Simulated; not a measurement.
# A ladder of settings on Cu/Pt superlattice along [001] (72 atoms), part 2 of 3

Aim: see how far forces, energy and pressure of Cu/Pt superlattice along [001] (72 atoms) move when the settings change, and what each change costs. A setting counts as converged where the r.m.s. difference of forces stays under 1 % of the r.m.s. force.

Kohn-Sham DFT, PBE, PAW (set soft_2), plane waves.

The cell: 54 Cu and 18 Pt. The host structure and its lattice constant were typed by rule, without a check against the phase diagram. No spin–orbit coupling is included.

So far. Step 3 (Functional BLYP): Forces differ from the reference by 63 meV/Å r.m.s., 58 % of their size; the pressure by +10 GPa. Step 4 (Γ point alone): Forces differ from the reference by 208 meV/Å r.m.s., 192 % of their size, far over a tolerance of 1 %; the energy by +38 meV/atom and the pressure by +1.0 GPa. The setting is coarser than the default on purpose.

## (5) Functional r2SCAN (500 eV)

The meta-GGA r2SCAN uses the kinetic energy density as well as the density and its gradient. Besides, the cutoff goes from 420 to 500 eV.

This step: Kohn-Sham DFT, r2SCAN, PAW (set soft_2), plane waves.

Input file input.yaml:

```yaml
crystal:
  lattice:
    - [8.32406, 0.0, 0.0]
    - [0.0, 8.32406, 0.0]
    - [0.0, 0.0, 13.12984]
  atoms:
    [... the 72 atom lines of step 2 ...]
kpoints:
  mp_grid: { grid: [2, 2, 2] }
hamiltonian:
  xc: r2scan
scf:
  occupations: { method: cold, width: 0.15 }
output:
  forces: true
  stress: true
  populations: true
  dos:
    method: { smearing: { sigma: 0.15 } }
    de: 0.1
    projected:
      site_lists:
        Cu: [0, 1, 2, 3, 4, 5, 6, 7, 8, 9, 10, 11, 12, 13, 14, 15, 16, 17, 18, 19, 20, 21, 22, 23, 24, 25, 26, 27, 28, 29, 30, 31, 32, 33, 34, 35, 36, 37, 38, 39, 40, 41, 45, 46, 47, 48, 49, 50, 51, 52, 53, 60, 61, 62]
        Pt: [42, 43, 44, 54, 55, 56, 57, 58, 59, 63, 64, 65, 66, 67, 68, 69, 70, 71]
  eigenvalues: true
```

On the command line:

```sh
$ dft run input.yaml --threads 4 --pin off --max-ram 8192MiB --backend cpu --events-out ev --progress --plain --runs-dir out
```

Numbers of over 12 decimals in the logs are rounded to 6 here.

What it wrote:

```text
[...]
Crystal: 72 atoms, lattice volume = 909.766 Å³
Basis set: ecut = 500 eV, 23115 PW (Γ), exchange–correlation on 256×256×384 points (64 copies of the dense FFT grid, shifted against one another)
Bands: 810, of which v1, the nominal top of the filled ones, is band 675 counted from 1 (674 counted from 0)
Symmetry: 144 space group operations
[...]
k-points: 6 of 8
[...]
SCF iter   1: F=—  HF=-583753.300355 eV  |F-HF|=—  |Δ(HF+E_count)|=         —  Δρ=3.76e-2  dr2=8.16e0  dr2_τ=2.06e-1  ethr=1.77e-3  ⟨swp⟩=5.2  Hψ=16803  notcnv=0  defer=132
[...]
SCF iter  13: F=—  HF=-583752.172926 eV  |F-HF|=—  |Δ(HF+E_count)|=   1.56e-8  S|Δr|=    0.00e0  Δρ=5.63e-6  dr2=9.29e-7  dr2_τ=1.00e-8  ethr=1.07e-10  ⟨swp⟩=2.0  Hψ=6249  notcnv=0  defer=724
SCF iter  14: F=-583752.172926 eV  HF=-583752.172926 eV  |F-HF|=5.44e-8  |Δ(HF+E_count)|=   6.75e-9  S|Δr|=    0.00e0  Δρ=2.85e-6  dr2=6.26e-8  dr2_τ=2.14e-9  ethr=7.41e-12  ⟨swp⟩=8.2  Hψ=22336  notcnv=0
SCF 1 converged in 14 iterations: F = -583752.172926 eV  dr2 = 6.26e-8
[...]
SCF converged after 14 iterations
[...]
Free energy (F): -583752.172926 eV
[...]
Internal energy: -583752.512187 eV  (E = F + TS)
E sigma→0 (E₀):  -583752.286013 eV
Entropy (-TS):   0.339261 eV (4.712 meV/atom)
Fermi energy:    18.155696 eV
[...]
Σ components = -583752.172926   (vs F -583752.172926, Δ=0.00e0)
--- Forces (eV/Å), atoms counted from 1 ---
  atom   1  Cu    -0.00000000     0.00000000     0.30399890
  atom   2  Cu    -0.00000000     0.00000000     0.30399890
  atom   3  Cu    -0.00000000     0.00000000     0.30399890
  atom   4  Cu    -0.00000000     0.00000000     0.30399890
[...]
atom  72  Pt     0.00000000     0.00000000     0.00915084
  max |Σ_I F_I| component: 9.94e-16 eV/Å
--- Stress (GPa, compression-positive) ---
       -2.518789       0.000000      -0.000000
       -0.000000      -2.518789       0.000000
       -0.000000       0.000000      -2.526107
  P = ⅓ Tr σ = -2.5212 GPa (-25.212 kbar)
--- Band table (eV; the first three rows and the last of 6) ---
[...]
--- Löwdin populations: 72 sites ---
  site symbol       q [e]
     0     Cu     18.7013
     1     Cu     18.7013
     2     Cu     18.7013
[...]
71     Pt     18.0309
  spilling = 0.008416 (of n_electrons = 1350.000000)
```

It took 7.5 min on 4 threads of Arm Neoverse V2, shared host; peak memory 6.7 GiB.

The program notes that it cut back its work space to fit the memory limit.

Forces differ from the reference by 33 meV/Å r.m.s., 30 % of their size; the pressure by -6.5 GPa. It took 7.5 min and 14 cycles; the reference's time can't be set against it, since the two runs asked for unlike analyses.

## (6) Support functions medium

With localised support functions most steps grow linearly with size, though the diagonalisation grows faster unless the density matrix is cut; this run measures error and cost at this size. The level medium gives here a grid of 48×48×60 points and a radius of 3.61 Å.

This step: Kohn-Sham DFT, PBE, PAW (set soft_2), localised support functions (medium).

input.yaml, the sections that differ from step 5:

```yaml
hamiltonian:
  xc: pbe
scf:
  occupations: { method: cold, width: 0.15 }
  eigensolver: { kind: { support_functions: { accuracy: medium } } }
  max_iter: 150
output:
  forces: true
  stress: true
# crystal, kpoints: as in step 5
```

What it wrote:

```text
Warning: scf.eigensolver.kind.support_functions: disabling space-group detection — the functions' gradient is summed over unrotated k-points, so no spatial operation reduces the k-mesh or symmetrises the density; time reversal is kept, so that k and −k are solved as one point where they differ and the mesh holds both, and exact exchange and, on two spinor components, a DFT+U term hold to it where the run has them: [...]
settings of this run that can trade accuracy for cost: scf.eigensolver.kind.support_functions [...]
[...]
Crystal: 72 atoms, lattice volume = 909.766 Å³
Basis set: ecut = 420 eV, 17699 PW (Γ), exchange–correlation on 120×120×180 points (8 copies of the dense FFT grid, shifted against one another)
Bands: 810, of which v1, the nominal top of the filled ones, is band 675 counted from 1 (674 counted from 0)
Symmetry: 1 space group operations
k-points: 8
[...]
Eigensolver: Support functions (medium, 48×48×60 points, laid for a spacing of at most 0.228497 Å, radius 3.607454 Å, 2 species' potentials softened for the grid, 2 wholly corrected for its errors in the mean over positions, 2 with the egg-box correction, energy correction by stochastic trace)
[...]
SCF iter   1: F=—  HF=-583247.313774 eV  |F-HF|=—  |Δ(HF+E_count)|=         —  Δρ=1.74e-1  dr2=1.80e3  ethr=1.00e-1
[...]
SCF iter  14: F=—  HF=-583176.219980 eV  |F-HF|=—  |Δ(HF+E_count)|=   5.44e-3  S|Δr|=    0.00e0  Δρ=1.90e-5  dr2=2.32e-6  ethr=9.97e-10  κ⁻¹=3.0e-6(r=7)
SCF iter  15: F=-583176.224624 eV  HF=-583176.224624 eV  |F-HF|=3.13e-7  |Δ(HF+E_count)|=   4.64e-3  S|Δr|=    0.00e0  Δρ=6.38e-6  dr2=3.62e-7  ethr=1.72e-10
SCF 1 converged in 15 iterations: F = -583176.303731 eV  dr2 = 3.62e-7
[...]
SCF converged after 15 iterations
[...]
Free energy (F): -583176.303731 eV
[...]
Internal energy: -583176.631267 eV  (E = F + TS)
E sigma→0 (E₀):  -583176.412910 eV
Entropy (-TS):   0.327536 eV (4.549 meV/atom)
Fermi energy:    18.416139 eV
[...]
Σ components = -583176.303731   (vs F -583176.303731, Δ=0.00e0)
--- Forces (eV/Å), atoms counted from 1 ---
  atom   1  Cu    -0.00016232    -0.00016232     0.34167044
  atom   2  Cu     0.00036387    -0.00001491     0.34238870
  atom   3  Cu    -0.00079029     0.00030855     0.34325570
  atom   4  Cu    -0.00001491     0.00036387     0.34238870
[...]
atom  72  Pt     0.00120622     0.00120622    -0.09215531
  max |Σ_I F_I| component: 7.87e-3 eV/Å
--- Stress (GPa, compression-positive) ---
        3.926221      -0.000184      -0.000343
       -0.000184       3.926221      -0.000343
       -0.000343      -0.000343       4.189868
  P = ⅓ Tr σ = 4.0141 GPa (40.141 kbar)
--- Band table (eV; the first three rows and the last of 8) ---
[...]
guard bands above this table: 117 of the run's 810 bands (output.publish_guard_bands: true publishes all)
[...]
```

The job ended after 5.9 min (4 threads; peak memory 3.8 GiB).

The program notes that the band table was not solved further than the SCF left it and it switched symmetry off.

Keys that differ from the reference: support_functions.accuracy = "medium" and scf.max_iter = 150.

Forces differ from the reference by 1.5 meV/Å r.m.s., 1.4 % of their size, over a tolerance of 1 %; the energy by -3.2 meV/atom. The two runs also began from different starting densities, which bears on cycles and time.

## (7) The ladder side by side

Differences are against the plane-wave reference (Kohn-Sham DFT, PBE, PAW (set soft_2), plane waves), whose r.m.s. force component is 0.109 eV/Å. Energies are set beside the reference only for runs with its functional, potentials and electron count. Times are for 4 threads of Arm Neoverse V2, shared host. The reference's time includes the DOS, ELF and grids, which some other runs skip.

| run | Δ force, r.m.s. (meV/Å) | share of r.m.s. force (%) | Δ energy (meV/atom) | Δ pressure (GPa) | cycles | time | host memory (GiB) |
| --- | --- | --- | --- | --- | --- | --- | --- |
| reference | - | - | - | - | 12 | 4.5 min | 5.8 |
| functional BLYP | 63.2 | 58.1 | - | 10.1 | 12 | 4.6 min | 5.8 |
| Γ point alone | 208 | 192 | 38.1 | 1.01 | 10 | 37 s | 2.0 |
| functional r2SCAN (500 eV) | 32.7 | 30.0 | - | -6.54 | 14 | 7.5 min | 6.7 |
| support functions medium | 1.47 | 1.35 | -3.21 | -0.009 | 15 | 5.9 min | 3.8 |

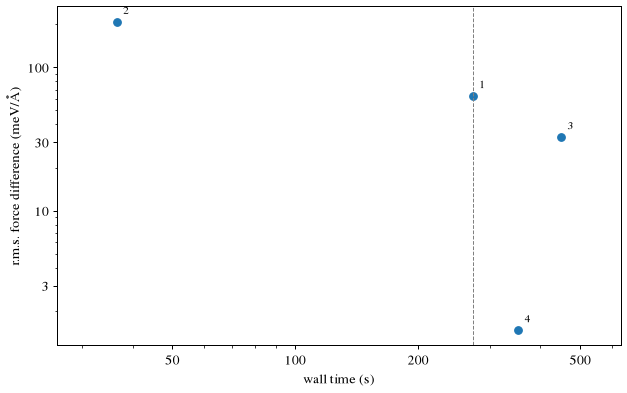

Force difference from the reference against wall time; the dashed line marks the reference's time. Points: 1 functional BLYP; 2 Γ point alone; 3 functional r2SCAN (500 eV); 4 support functions medium.

## (8) The reference in detail

With the settings judged, the reference run is read for its physics.

Neighbours are counted within 3.11 Å (Cu-Cu), 3.11 Å (Cu-Pt), 3.11 Å (Pt-Pt), cutoffs set anew for this text.

Length of the force by element and coordination:

| element | coordination | atoms | mean length of the force (eV/Å) | spread | least | most |
| --- | --- | --- | --- | --- | --- | --- |
| Cu | all | 54 | 0.170 | 0.124 | 0.0565 | 0.343 |
| Cu | 12 | 18 | 0.110 | 0 | 0.110 | 0.110 |
| Cu | 13 | 36 | 0.200 | 0.143 | 0.0565 | 0.343 |
| Pt | all | 18 | 0.0971 | 0 | 0.0971 | 0.0971 |

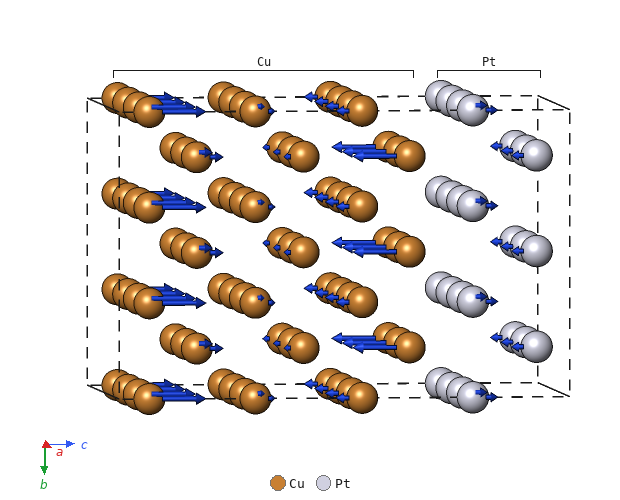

Forces as arrows; the longest in the cell is 0.343 eV/Å. Some periodic images of atoms are drawn too.

Intrinsic-atomic-orbital charges by element and coordination:

| element | coordination | atoms | mean charge (e) | spread | least | most |
| --- | --- | --- | --- | --- | --- | --- |
| Cu | all | 54 | 0.0946 | 0.0623 | 0.0219 | 0.174 |
| Cu | 12 | 18 | 0.0879 | 0 | 0.0879 | 0.0879 |
| Cu | 13 | 36 | 0.098 | 0.0761 | 0.0219 | 0.174 |
| Pt | all | 18 | -0.284 | 0 | -0.284 | -0.284 |

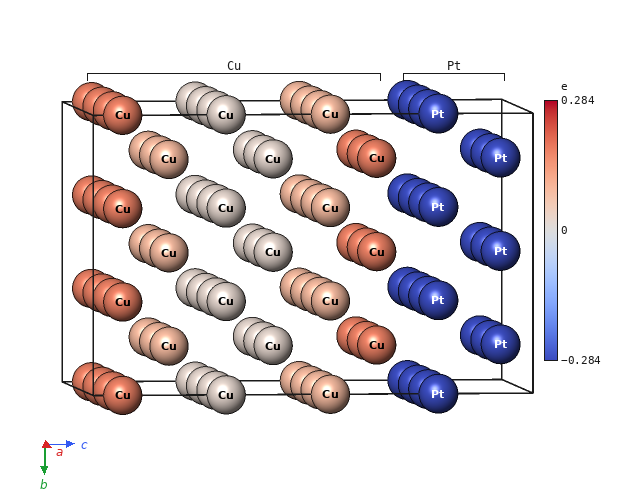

Atoms coloured by intrinsic-atomic-orbital charge. Some periodic images of atoms are drawn too.

By region:

| region | atoms | mean length of the force (eV/Å) | net charge (e) |
| --- | --- | --- | --- |
| Cu | 54 | 0.17 | 5.11 |
| Pt | 18 | 0.097 | -5.11 |

States in the cell by windows of 1 eV, zero at the Fermi level; the larger projections on atomic orbitals stand beside the total:

| from (eV) | to (eV) | total | Cu d | Pt d | Cu s |
| --- | --- | --- | --- | --- | --- |
| -14 | -10 | 0.0 | 0.0 | 0.0 | 0.0 |
| -10 | -9 | 0.5 | 0.0 | 0.0 | 0.2 |
| -9 | -8 | 5.4 | 0.0 | 0.0 | 3.4 |
| -8 | -7 | 7.7 | 0.2 | 0.4 | 5.0 |
| -7 | -6 | 21.5 | 1.6 | 5.6 | 9.7 |
| -6 | -5 | 43.5 | 7.3 | 24.3 | 8.4 |
| -5 | -4 | 78.1 | 44.0 | 21.6 | 10.3 |
| -4 | -3 | 177.0 | 139.6 | 30.7 | 3.2 |
| -3 | -2 | 179.4 | 148.1 | 22.9 | 3.6 |
| -2 | -1 | 189.4 | 162.3 | 22.4 | 2.7 |
| -1 | 0 | 71.7 | 24.9 | 34.8 | 6.9 |
| 0 | 1 | 20.7 | 4.4 | 6.1 | 5.2 |
| 1 | 2 | 16.9 | 1.9 | 4.1 | 4.2 |
| 2 | 3 | 21.1 | 1.7 | 2.5 | 5.9 |
| 3 | 4 | 12.6 | 0.7 | 0.8 | 2.8 |
| 4 | 5 | 15.8 | 0.7 | 0.7 | 4.5 |

The curve was stored every 0.100 eV, coarse against its broadening of 0.08 eV, so these counts are rough.

The stored curve holds about 774 of the 1350 electrons; the rest, give or take the few that broadening carries across the Fermi level, lie in deeper levels below its range.

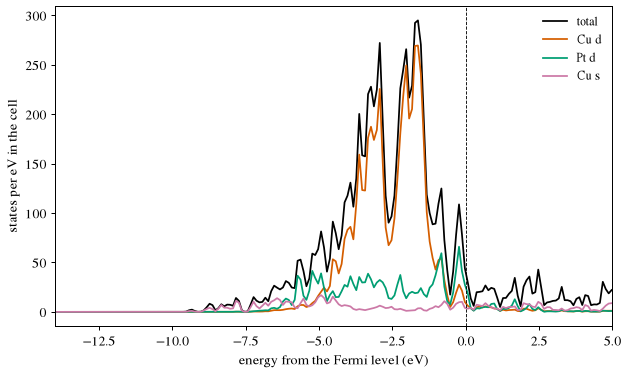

Total and projected density of states, with the broadening of the input.

The levels nearest the highest filled one (over half full), pooled over k-points and spins:

| level less the highest filled one (eV) | occupation |
| --- | --- |
| -0.016 | 1.98 |
| -0.016 | 1.98 |
| 0 | 1.88 |
| 0 | 1.88 |
| 0 | 1.88 |
| 0 | 1.88 |
| 0.0977 | 0.993 |
| 0.0977 | 0.993 |
| 0.0977 | 0.993 |
| 0.0977 | 0.993 |
| 0.113 | 0.847 |
| 0.113 | 0.847 |

Planar average of the electrostatic potential energy along the normal, with the Fermi level as zero, after a running mean with a triangular window 4 Å wide at its base:

| height (Å) | potential energy (eV) |
| --- | --- |
| 0.0 | -10.09 |
| 0.6 | -9.22 |
| 1.0 | -8.56 |
| 1.6 | -8.38 |
| 2.0 | -8.59 |
| 2.6 | -8.35 |
| 3.1 | -8.27 |
| 3.6 | -8.53 |
| 4.1 | -8.36 |
| 4.7 | -8.27 |
| 5.3 | -8.53 |
| 5.7 | -8.34 |
| 6.3 | -8.35 |
| 6.7 | -8.59 |
| 7.3 | -8.37 |
| 7.7 | -8.41 |
| 8.3 | -9.23 |
| 8.9 | -10.10 |
| 9.3 | -10.85 |
| 9.9 | -11.65 |
| 10.4 | -11.69 |
| 10.9 | -11.50 |
| 11.4 | -11.58 |
| 12.0 | -11.71 |
| 12.4 | -11.34 |
| 13.0 | -10.32 |

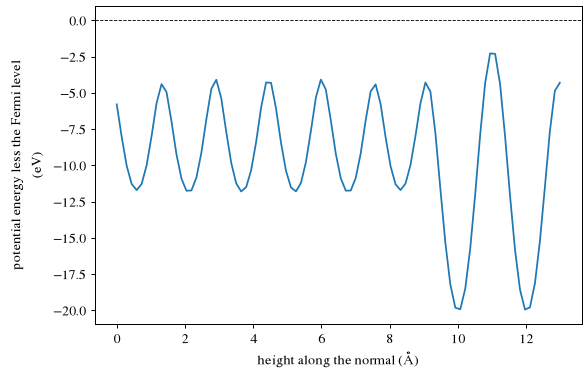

Planar average of the electrostatic potential energy; the dashed line is the Fermi level.

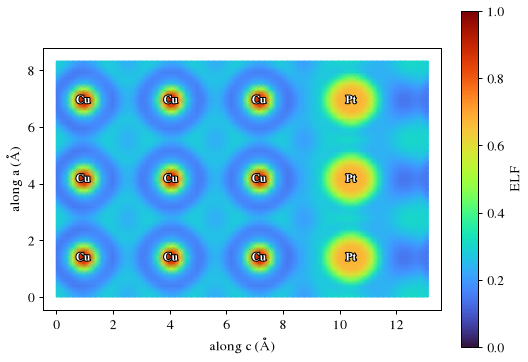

ELF in the ca plane at fractional y = 0.000, with atoms of Cu and Pt within 0.2 Å of it. It is the smooth field of the valence electrons, not physical close to the nuclei. The map starts off the cell's origin, so that atoms lie inside it.

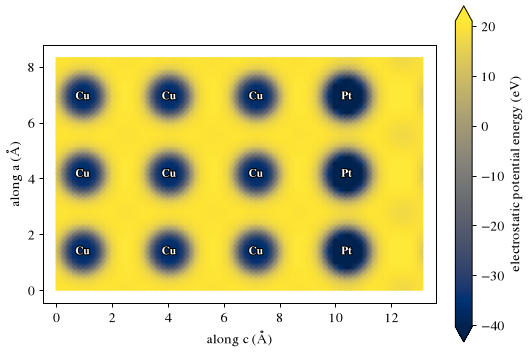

Electrostatic potential energy in the ca plane at fractional y = 0.000, with atoms of Cu and Pt within 0.2 Å of it. With pseudopotentials it is smooth inside the atoms' cores, unlike the true potential. The map starts off the cell's origin, so that atoms lie inside it.

Mean intrinsic-atomic-orbital charges: Cu +0.09, Pt -0.28 e. Among metals such projection charges depend strongly on the orbitals used and are no measure of ionicity. By these charges the region 'Cu' has given 5.1 e to 'Pt'; where the regions aren't neutral units, this includes their ionic charge. Within 0.4 eV of the Fermi level the largest share is Pt d (57 % of the projected weight).

(Continued in part 3 of 3.)

[Logs are printed without paths, hosts, clocks, repeated set-up lines and the standing remarks that a program may print on its own settings, such as how far it seeks lower states.]

[Hosts, paths, dates, database ids (printed as entryN), source tags and the programs' standing remarks are cut or masked in the printed files.]
